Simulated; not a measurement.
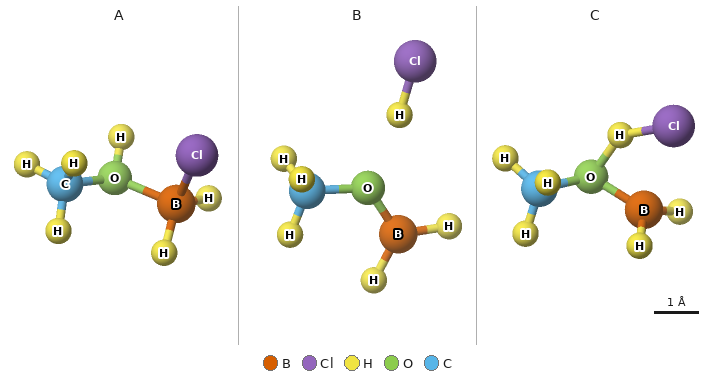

Three geometries of CH$_{6}$BClO: a saddle point and the two minima that it joins, in shuffled order. Style: ball-and-stick. Shown at a tilt. Sticks join atoms that are closer than about 1.2 times the sum of their covalent radii (a little more with hydrogen).

Stationary points at PBE0-D4/def2-TZVP, single-point energies with B2PLYP, BHLYP-D4, wB97M-V, r2SCAN0-D4 (def2-TZVPP where no basis is named). The energies are electronic, without zero-point or thermal terms, and both ends are the minima reached downhill from the saddle, with any fragments still in contact.

Q: Which frame is the transition state, what reaction does it lead through, and what barrier is to be expected?

A: Frame C is the saddle point. Counted by bonded pieces, A holds CH₆BClO and B holds CH₅BO + HCl. From A over the saddle to B, a bond forms: Cl–H (2.79 → 1.49 → 1.30 Å). Bonds break: B–Cl (1.85 → 2.29 → 4.09 Å), H–O (0.97 → 1.29 → 1.84 Å). Bonds that stay but change much: B–O (1.61 → 1.46 → 1.35 Å). The saddle has one imaginary mode, 973i cm⁻¹. With B2PLYP the barrier is 0.86 eV from A and 0.96 eV from B, and B lies 0.10 eV below A.

```tsv
level	barrier from A (eV)	barrier from B (eV)	B less A (eV)
B2PLYP	0.86	0.96	−0.10
BHLYP-D4	0.98	1.06	−0.08
wB97M-V	0.91	0.88	0.03
r2SCAN0-D4	0.88	0.80	0.08
```

Timing: 15 timed runs behind this (inputs of 10 atoms) took 1.6 to 83 s of wall time each (median 3.5 s), on 4 threads (processor not recorded). For example: BHLYP-D4/def2-TZVPP (3 runs), 1.6 to 1.8 s each; r2SCAN0-D4/def2-TZVPP (3 runs), 2.8 to 3.1 s each; wB97M-V/def2-TZVPP (3 runs), 6 s each; PBE0-D4/def2-TZVP vibrational analysis (3 runs), 80 to 83 s each. This isn't a like-for-like benchmark. The program was a development build.
